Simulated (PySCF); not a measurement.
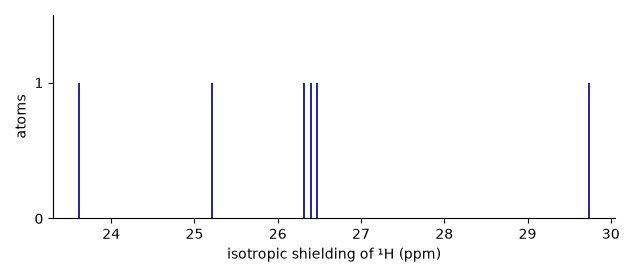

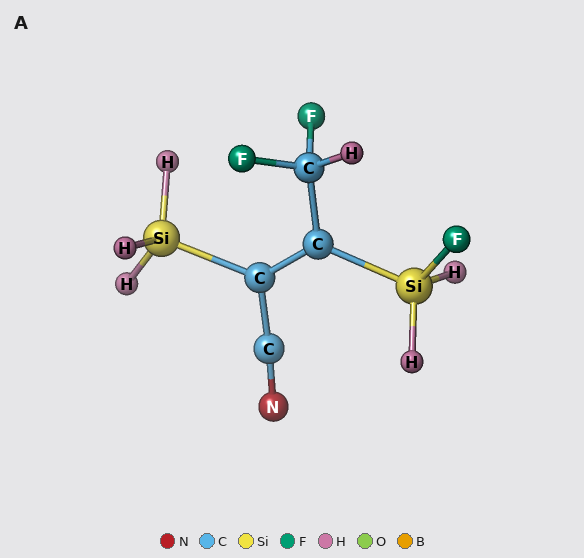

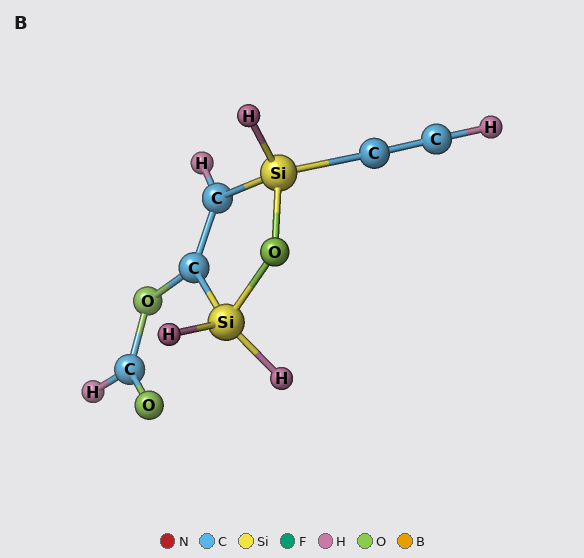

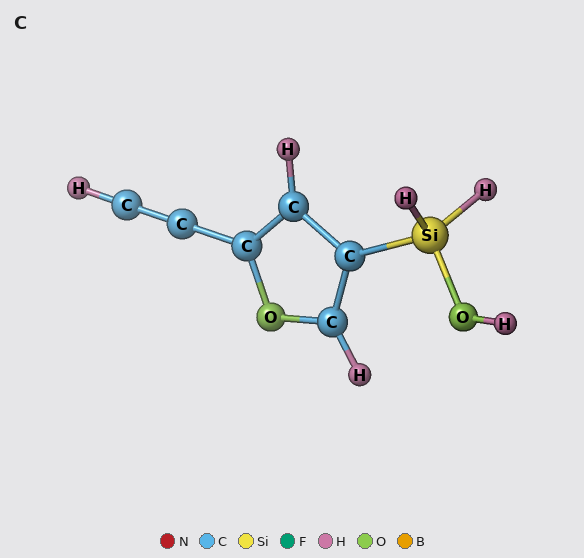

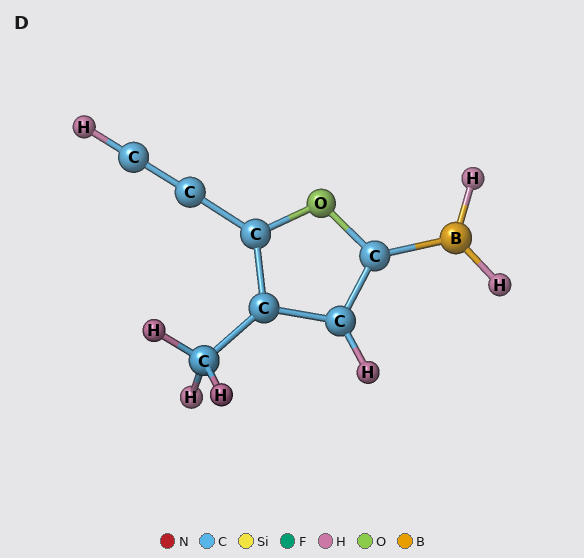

The sticks are computed shieldings of one of the molecules, for one fixed geometry (GFN2-xTB) with near-equal lines merged to their mean. Low shielding means a high chemical shift. Method: GIAO PBE0/pcSseg-1 NMR shielding, non-relativistic, gas phase (PySCF 2.14.0).

**Which molecule gives this pattern?**

B, `C#C[Si@H]1C=C(OC=O)[SiH2]O1`. Its 6 H atoms give lines at 23.61, 25.22, 26.31, 26.40, 26.47, 29.74 ppm.

The geometry is semi-empirical. Around B, Si such bond lengths and angles can be off by a tenth of an ångström or more and by several degrees, and values that hang on the shape move with them.

Time and hardware: 4 timed runs behind this (PBE0/pcSseg-1 NMR shielding; inputs of 15 to 16 atoms) took 55 to 87 s of wall time each, on one thread of Arm Neoverse N1. The hosts were shared with other jobs.
